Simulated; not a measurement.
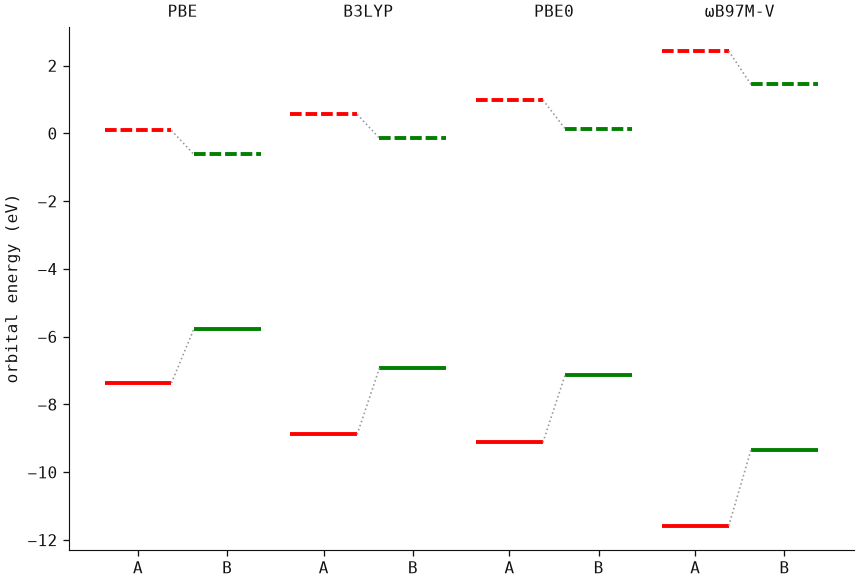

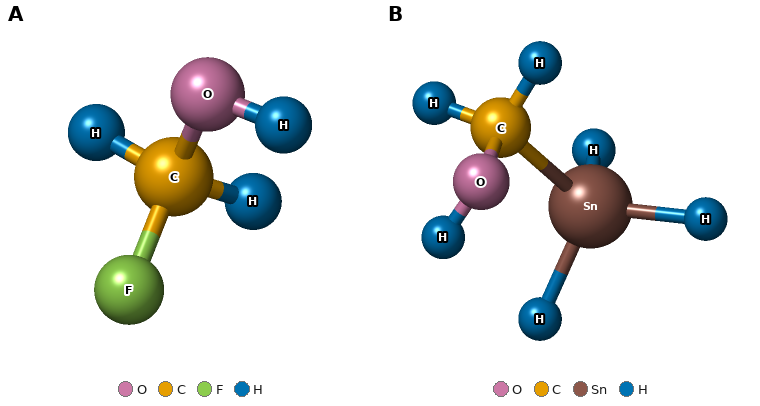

One change: A, CH₃FO (SMILES OCF), becomes B, CH₆OSn (SMILES O[CH2][SnH3]). F on C is replaced by SnH₃. HOMO (solid) and LUMO (dashed) computed in def2-TZVPP at PBE0-D4/def2-TZVP geometries, both minima by their frequencies, gas phase. Empty levels above zero depend strongly on the basis.

Question: What does the change do to HOMO and LUMO?

Answer: PBE: the HOMO rises by 1.58 eV, the LUMO falls by 0.70 eV, and the separation goes from 7.46 to 5.17 eV. B3LYP: the HOMO rises by 1.96 eV, the LUMO falls by 0.70 eV, and the separation goes from 9.45 to 6.78 eV. PBE0: the HOMO rises by 2.00 eV, the LUMO falls by 0.85 eV, and the separation goes from 10.11 to 7.26 eV. ωB97M-V: the HOMO rises by 2.24 eV, the LUMO falls by 0.99 eV, and the separation goes from 14.02 to 10.79 eV.

Question: Do the functionals agree on the effect?

Answer: They agree on the direction for both levels; the HOMO shift lies between 1.58 and 2.24 eV and the LUMO shift between −0.99 and −0.70 eV, while the separations themselves differ by up to 6.6 eV between functionals.

Note: core potentials past krypton; spin-orbit coupling is left out, and with Sn it can shift these values.
